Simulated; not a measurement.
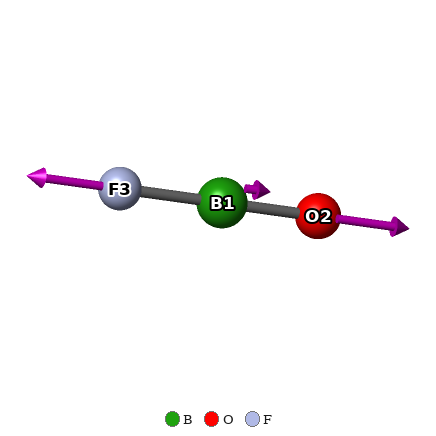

The arrows show one normal mode. Harmonic vibrations computed with RKS PBE0-D4/def2-TZVP at a stationary point of the same level.

What kind of motion is it?

Answer. Mostly B–F stretching.

Estimate its harmonic wavenumber.

Answer. 1033 cm⁻¹; it is mode 3 of 4 counted from the lowest.

Run time: the PBE0-D4/def2-TZVP vibrational analysis behind this (3 atoms in its input) took 4.8 s of wall time on 4 threads of Arm Neoverse V2. The host was shared, and the program was a development build.
